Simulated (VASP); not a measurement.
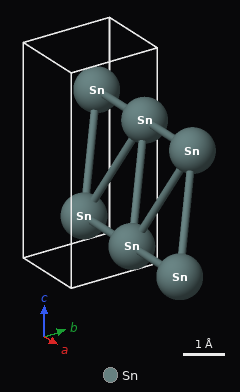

A crystal of Sn (a generated structure, set up in P6_3/mmc), before the relaxation. A ball-and-stick model of the cell of the calculation, repeated 3 × 1 × 1 with one cell outlined, seen slightly off an axis.

The run lets cell and atoms move.

Theory: Kohn-Sham DFT of a periodic cell, PBE, VASP PAW PBE potentials, recommended in VASP 6.6.1.

Input
```
ALGO     = Normal         # electronic algorithm
EDIFF    = 1E-7           # SCF threshold, eV
EDIFFG   = -0.03          # ionic threshold
ENCUT    = 600            # plane-wave cutoff, eV
GGA      = PE             # functional
IBRION   = 2              # ionic algorithm
ISIF     = 3              # what is computed and relaxed
ISMEAR   = 0              # smearing method
LASPH    = T              # aspherical terms in the spheres
LCHARG   = F              # write CHGCAR
LREAL    = F              # projectors in reciprocal space
LWAVE    = F              # write WAVECAR
NELM     = 80             # most SCF steps
NSW      = 80             # ionic steps
PREC     = Accurate       # precision mode
SIGMA    = 0.05           # smearing width, eV
```

Launched with:
```bash
cat potpaw_PBE.64/Sn_d/POTCAR > POTCAR
mpirun -np 1 vasp_std > vasp.out
```

The structure:
```
Sn
1.0
     3.36940    0.00000    0.00000
    -1.68470    2.91798    0.00000
     0.00000    0.00000    5.50335
Sn
2
Direct
  0.33333 0.66667 0.75000
  0.66667 0.33333 0.25000
```

### Where does the relaxation end?

After 1 geometry step the energy has fallen by 0.9 meV per atom. All forces vanish by symmetry, so only the cell relaxes. Pressure: 0.65 GPa at the start and −0.05 GPa at the end. The atoms keep their places relative to the cell (all moves are under 0.005 Å). Cell: a = b 3.369 → 3.384 Å (+0.4 %), c 5.503 → 5.544 Å (+0.7 %). Volume +1.6 %. Among the contacts that change: Sn–Sn 3.370 → 3.391 Å. The space group stays P6_3/mmc (No. 194).

The PBE cell relaxation behind this (2 atoms in its input) took 22 s on one MPI rank of Intel Xeon Platinum 8488C (Sapphire Rapids). The host was shared with other jobs.
